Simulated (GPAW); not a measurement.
Run report: BH, excited-state calculation

- system: BH (borane(1)), SMILES [BH]
- method: DELTA-SCF (SVWN5)/plane waves, UKS, scalar-relativistic datasets (GPAW 26.7.0)

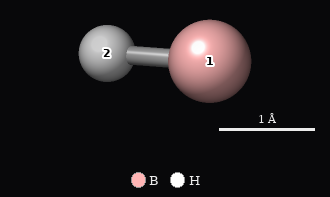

Figure 1. The structure as given in the input (ball-and-stick view, seen at a tilt; atoms are numbered from 1 in the order of the input). Bond lengths as drawn: B–H 1.23 Å.

## Input file (run.py)
```python
from ase.io import read
from gpaw import GPAW, PW, setup_paths
from gpaw.atom.configurations import parameters
from gpaw.atom.generator import Generator
from gpaw.directmin.tools import excite
from gpaw.mom import prepare_mom_calculation

# Structure
mol = read("mol.xyz")
mol.center(vacuum=3.0)

# PAW datasets for this functional
for symbol in ["B", "H"]:
    Generator(symbol, xcname="LDA_X+LDA_C_VWN", scalarrel=True, nofiles=True, txt=None).run(**parameters[symbol])
setup_paths.insert(0, ".")

# Ground state
dft = GPAW(mode=PW(520),
           xc="LDA_X+LDA_C_VWN",
           spinpol=True,
           nbands=6,
           maxiter=100,
           symmetry="off",
           occupations={"name": "fixed-uniform"},
           txt="-")
mol.calc = dft
e0 = mol.get_potential_energy()
dft.write("gs.gpw", mode="all")

# Excited determinants
gaps = {}
for name, spins in [('mixed', (0, 0)), ('triplet', (0, 1))]:
    dft = GPAW("gs.gpw", txt=f'{name}.txt')
    mol = dft.get_atoms()
    f_sn = excite(dft, 0, 0, spin=spins)
    prepare_mom_calculation(dft, mol, f_sn)
    gaps[name] = mol.get_potential_energy() - e0
    print(f'{name:8} {gaps[name]:.3f} eV')
singlet = 2 * gaps['mixed'] - gaps['triplet']
print(f"Spin-purified singlet   {singlet:.3f} eV")
```

## File mol.xyz
```
2

B      0.000000     0.000000     0.000000
H      0.000000     0.000000     1.232400
```

Launched with:
```bash
python3 -u run.py | tee run.out
```

## What the program printed
```
__  _  _
 | _ |_)|_||  |
 |__||  | ||/\| - 26.7.0

units:  Angstrom and eV
cores:  1
OpenMP: False

Versions:
  Python: 3.12.14
  ASE:    3.29.0
  Numpy:  2.5.5
  Scipy:  1.18.1
  Libxc:  7.0.0

        _gpaw.cpython-312-aarch64-linux-gnu.so

Input parameters:
  mode=PW(ecut=520.0),
  maxiter=100,
  nbands=6,
  occupations=Occupations(name='fixed-uniform'),
  spinpol=True,
  symmetry=Symmetry(point_group=False, time_reversal=False),
  xc=XC(name='LDA_X+LDA_C_VWN')

Diagonalizing LCAO Hamiltonian
Converting LCAO to pw mode
     .--------------.
    /|              |
   / |              |
  /  |              |
 *   |              |
 |   |              |
 |   |    H         |
 |   |    B         |
 |   |              |
 |   .--------------.
 |  /              /
 | /              /
 |/              /
 *--------------*

Atoms  # Å, Bohr magnetons
|   | symbol |        x |        y |        z |    initial magnetic moments |
|---|--------|----------|----------|----------|-----------------------------|
| 0 |      B | 3.000000 | 3.000000 | 3.000000 | ( 0.0000,  0.0000,  0.0000) |
| 1 |      H | 3.000000 | 3.000000 | 4.232400 | ( 0.0000,  0.0000,  0.0000) |

Unit cell  # Å
| periodic |        x |        y |        z |  lengths |    angles |
|----------|----------|----------|----------|----------|-----------|
|       no | 6.000000 | 0.000000 | 0.000000 | 6.000000 | 90.000000 |
|       no | 0.000000 | 6.000000 | 0.000000 | 6.000000 | 90.000000 |
|       no | 0.000000 | 0.000000 | 7.232400 | 7.232400 | 90.000000 |

Number of symmetries: 1
Symmetry operations  # r_c * U_cc + t_c -> r_c
|   | kind |            matrix            |
|---|------|------------------------------|
| 0 |  E   |  1, 0, 0,  0, 1, 0,  0, 0, 1 |

BZ-sampling:
  Number of BZ points: 1
  Number of IBZ points: 1

  Monkhorst-Pack size: [1, 1, 1]
  Monkhorst-Pack shift: [0, 0, 0]

K-points  # in reciprocal-cell coordinates
|   |                                coordinates |     weight |
|---|--------------------------------------------|------------|
| 0 | (  0.00000000,   0.00000000,   0.00000000) | 1.00000000 |

Plane wave coefficients: 3514
Cutoff: 520.0 eV

Spin-components: 2 (collinear spins)
Bands:           6
Projectors:      8
Spin-degeneracy: 1
Datatype:        float64

  Storage: CPU
  Wave functions: 674_688 bytes (674_688 per core)
  Projectors: 1_068_256 bytes (1_068_256 per core)

Parallelization:
  kpt:    1
  domain: 1
  band:   1

Density:
  Valence electrons: 4.0
  Components: 2
  Grid points: [32 32 40]
  Charge: 0.0  # |e|

Potential:
  Grid points: [32 32 40]

species:
  B:
    name:    Boron
    Z:       5.0
    valence: 3
    core:    2
    charge:  0.0  # [|e|]
    file:    B.LDA_X+LDA_C_VWN
    compensation charges:
      type: gauss
      rc: 0.20  # [Å]
      lmax: 2
    cutoffs:
      filter: 1.14  # [Å]
      core: 1.42  # [Å]
    projectors
    | kind |    occ | energy [eV] | rcut [Å] |
    |------|--------|-------------|----------|
    |   2s |  2.000 |      -9.384 |    0.635 |
    |   2p |  1.000 |      -3.714 |    0.635 |
    |    s |        |      17.828 |    0.635 |
    |    p |        |      23.498 |    0.635 |
    |    d |        |       0.000 |    0.635 |

    Using partial waves for B as LCAO basis

  H:
    name:    Hydrogen
    Z:       1.0
    valence: 1
    core:    0
    charge:  0.0  # [|e|]
    file:    H.LDA_X+LDA_C_VWN
    compensation charges:
      type: gauss
      rc: 0.15  # [Å]
      lmax: 2
    cutoffs:
      filter: 0.85  # [Å]
      core: 0.53  # [Å]
    projectors
    | kind |    occ | energy [eV] | rcut [Å] |
    |------|--------|-------------|----------|
    |   1s |  1.000 |      -6.354 |    0.476 |
    |    s |        |      20.858 |    0.476 |
    |    p |        |       0.000 |    0.476 |

    Using partial waves for H as LCAO basis

Reference energy: -674.770445  # eV

eigensolver:
  PPCG
  Converge bands: occupied
  niter=2

density mixing:
  MSR1-Mixer
  Pratt-step length: 0.05
  Maximum mixing coefficient: 0.75
  Old densities: 10
  SVD Regularization: 0.005
  Good broyden scale: 1.0
  Trust region scale: 1.0
  Backstep threshold: 4.0
  History deletion threshold: 6.0
  Fourier metric: weight=20.0, sigma=0.015

occupation numbers:
  Fixed-uniform occupations:
  [[1. 1. 0. 0. 0. 0.]
   [1. 1. 0. 0. 0. 0.]]

poisson solver:
  ecut: 4160.0  # eV

xc functional:
  name: None

Initialization done in: 0.337 s

convergence criteria:
- Maximum [total energy] change in last 3 cyles: 0.0005 eV / valence electron
- Maximum integral of absolute [dens]ity change: 0.0001 electrons / valence electron
- Maximum integral of absolute [eigenst]ate change: 4e-08 eV^2 / valence electron
maximum number of iterations: 100

SCF iterations
|iter     |     time |      energy | eigst |  dens |  magmom |
|---------|----------|-------------|-------|-------|---------|
|iter:   1| 00:00:00 |   -5.828524 | +0.47 |       |  +0.0000|
|iter:   2| 00:00:00 |   -5.768497 | -1.04 | -0.42 |  +0.0000|
|iter:   3| 00:00:01 |   -5.158114 | -1.01 | -0.45 |  +0.0000|
|iter:   4| 00:00:01 |   -5.149487 | -2.15 | -1.15 |  +0.0000|
|iter:   5| 00:00:01 |   -5.150659 | -3.50 | -1.73 |  +0.0000|
|iter:   6| 00:00:01 |   -5.150926c| -4.35 | -2.11 |  +0.0000|
|iter:   7| 00:00:01 |   -5.150928c| -5.32 | -3.13 |  +0.0000|
|iter:   8| 00:00:02 |   -5.150928c| -6.88 | -3.86 |  +0.0000|
|iter:   9| 00:00:02 |   -5.150928c| -7.68c| -4.24c|  +0.0000|

Converged in 9 steps
SCF loop duration: 1.723 s (0.191 s/step)
Energy contributions relative to reference atoms: (reference = -674.770445)

Energy contributions:
  Kinetic:           4.886291
  Coulomb:          -5.180473
  Zero:             -0.002441
  External:          0.000000
  Xc:               -4.854305
  Entropy:           0.000000
  Spinorbit:         0.000000
  ----------------------------
  Free energy:      -5.150928
  Extrapolated:     -5.150928

dipole moment: (-0.000003, 0.000004, 0.355151)  # |e|*Ang

Total magnetic moment: (0.000000, 0.000000, 0.000000)

Local magnetic moments
|        x |        y |        z |
|----------|----------|----------|
| 0.000000 | 0.000000 | 0.000000 |  # B    0
| 0.000000 | 0.000000 | 0.000000 |  # H    1

Fermi level: -4.144
Eigenvalues  # (at kpt = [0.000, 0.000, 0.000])
| band index |      eig [eV] | occ [0-1] |      eig [eV] | occ [0-1] |
|------------|---------------|-----------|---------------|-----------|
|          0 |       -11.492 |     1.000 |       -11.492 |     1.000 |
|          1 |        -5.108 |     1.000 |        -5.108 |     1.000 |
|          2 |        -3.180 |     0.000 |        -3.180 |     0.000 |
|          3 |        -3.180 |     0.000 |        -3.180 |     0.000 |
|          4 |        -0.397 |     0.000 |        -0.397 |     0.000 |
|          5 |         1.766 |     0.000 |         1.766 |     0.000 |

Gap: 1.927 eV
Transition (v -> c):
  (s=0, k=0, n=1, [0.00, 0.00, 0.00]) -> (s=0, k=0, n=2, [0.00, 0.00, 0.00])
No difference between direct/indirect transitions
vacuum-level: 0.596  # V
# Writing to gs.gpw (mode='all')

timing:  # [seconds]
  Total: 2.141  # ━━━━━━━━━━━━━━━━━━━━━━━━━━━━━━━━━━━━━━━━━━━━━━━━━━━━━━━━━━━
  Init:  0.336  # ━━━━━━━━━╸
  SCF:   1.723  # ━━━━━━━━━━━━━━━━━━━━━━━━━━━━━━━━━━━━━━━━━━━━━━━╸

Max RSS: 219.973  # MiB
mixed    1.787 eV
triplet  1.098 eV
Spin-purified singlet   2.476 eV
```

## File mixed.txt
```
Reading from gs.gpw
Read dipole, energy, free_energy, magmom, magmoms, non_collinear_magmom, non_collinear_magmoms
  __  _  _
 | _ |_)|_||  |
 |__||  | ||/\| - 26.7.0

units:  Angstrom and eV
cores:  1
OpenMP: False

Versions:
  Python: 3.12.14
  ASE:    3.29.0
  Numpy:  2.5.5
  Scipy:  1.18.1
  Libxc:  7.0.0

        _gpaw.cpython-312-aarch64-linux-gnu.so

Input parameters:
  mode=PW(ecut=520.0),
  maxiter=100,
  nbands=6,
  occupations=Occupations(name='fixed-uniform'),
  parallel={},
  spinpol=True,
  symmetry=Symmetry(point_group=False, time_reversal=False),
  xc=XC(name='LDA_X+LDA_C_VWN')
Excited-state calculation with Maximum Overlap Method
  Gaussian smearing of holes and excited electrons: off

Initialization done in: 0.000 s

convergence criteria:
- Maximum [total energy] change in last 3 cyles: 0.0005 eV / valence electron
- Maximum integral of absolute [dens]ity change: 0.0001 electrons / valence electron
- Maximum integral of absolute [eigenst]ate change: 4e-08 eV^2 / valence electron
maximum number of iterations: 100

SCF iterations
|iter     |     time |      energy | eigst |  dens |  magmom |
|---------|----------|-------------|-------|-------|---------|
|iter:   1| 00:00:00 |   -3.223585 | -8.63c|       |  +0.0000|
|iter:   2| 00:00:00 |   -3.224969 | -3.24 | -0.22 |  +0.0000|
|iter:   3| 00:00:00 |   -3.309479 | -0.99 | -0.24 |  -0.0000|
|iter:   4| 00:00:01 |   -3.358748 | -1.91 | -0.83 |  -0.0000|
|iter:   5| 00:00:01 |   -3.363357 | -3.07 | -1.44 |  +0.0000|
|iter:   6| 00:00:01 |   -3.363964 | -3.90 | -1.86 |  +0.0000|
|iter:   7| 00:00:01 |   -3.364021c| -4.75 | -2.23 |  +0.0000|
|iter:   8| 00:00:01 |   -3.364127c| -4.28 | -2.32 |  -0.0000|
|iter:   9| 00:00:02 |   -3.364219c| -4.27 | -2.38 |  +0.0000|
|iter:  10| 00:00:02 |   -3.364266c| -4.26 | -2.57 |  +0.0000|
|iter:  11| 00:00:02 |   -3.364280c| -4.52 | -2.71 |  -0.0000|
|iter:  12| 00:00:02 |   -3.364283c| -5.81 | -2.84 |  -0.0000|
|iter:  13| 00:00:03 |   -3.364284c| -5.82 | -3.13 |  +0.0000|
|iter:  14| 00:00:03 |   -3.364284c| -7.08 | -3.77 |  +0.0000|
|iter:  15| 00:00:03 |   -3.364284c| -8.01c| -4.35c|  +0.0000|

Converged in 15 steps
SCF loop duration: 3.061 s (0.204 s/step)
Energy contributions relative to reference atoms: (reference = -674.770445)

Energy contributions:
  Kinetic:           3.065279
  Coulomb:          -1.639216
  Zero:             -0.000260
  External:          0.000000
  Xc:               -4.790088
  Entropy:           0.000000
  Spinorbit:         0.000000
  ----------------------------
  Free energy:      -3.364284
  Extrapolated:     -3.364284

dipole moment: (0.000003, 0.000002, 0.092540)  # |e|*Ang

Total magnetic moment: (0.000000, 0.000000, 0.000000)

Local magnetic moments
|        x |        y |         z |
|----------|----------|-----------|
| 0.000000 | 0.000000 |  0.027803 |  # B    0
| 0.000000 | 0.000000 | -0.077388 |  # H    1

Fermi level: inf
Eigenvalues  # (at kpt = [0.000, 0.000, 0.000])
| band index |      eig [eV] | occ [0-1] |      eig [eV] | occ [0-1] |
|------------|---------------|-----------|---------------|-----------|
|          0 |       -11.090 |     1.000 |       -11.075 |     1.000 |
|          1 |        -4.828 |     0.000 |        -6.106 |     1.000 |
|          2 |        -3.202 |     1.000 |        -3.019 |     0.000 |
|          3 |        -2.831 |     0.000 |        -2.165 |     0.000 |
|          4 |        -0.362 |     0.000 |        -0.346 |     0.000 |
|          5 |         1.806 |     0.000 |         1.686 |     0.000 |

Could not find a gap
vacuum-level: 0.545  # V
```

## Key numbers

| quantity | value |
| --- | --- |
| outcome | converged |
| hardware | 1 thread of Arm Neoverse V1, 24 GiB of memory available, shared host |
| wall time | 8.7 s |
| peak memory | 0.26 GiB |
